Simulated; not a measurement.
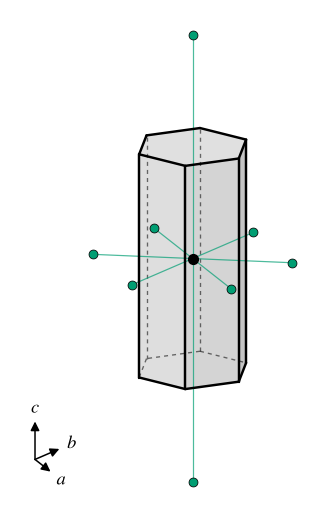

The Wigner–Seitz cell of the crystal's lattice, with lines to the lattice points that define its faces. Crystal: CmTe, coordinates from a relaxation at fixed volume with DFT PBE+U, scalar-relativistic, plane waves, PAW; the starting structure was generated, so it need not be a known form of this composition. Geometry calculated from the standardised cell; symmetry tolerance 0.002 Å.

a = 5.276 Å, b = 5.276 Å, c = 12.419 Å, α = 90.00°, β = 90.00°, γ = 120.00°; lattice centring P.

Q: Which of Fedorov's five parallelohedra is it?

A: A hexagonal prism: 8 faces (6 with 4 edges, 2 with 6 edges), 18 edges, 12 vertices. Its volume is that of the primitive cell, 299.4 Å³.

Q: Which lattice vectors do the faces bisect?

A:
| example | length (Å) | faces | edges of each | area (Å²) |
| --- | --- | --- | --- | --- |
| a + b | 5.28 | 6 | 4 | 37.8 |
| c | 12.42 | 2 | 6 | 24.1 |

Time and hardware: the PBE+U fixed-volume relaxation behind this (4 atoms in its input) took 2.9 min on 2 threads (processor not recorded). The program was a development build.
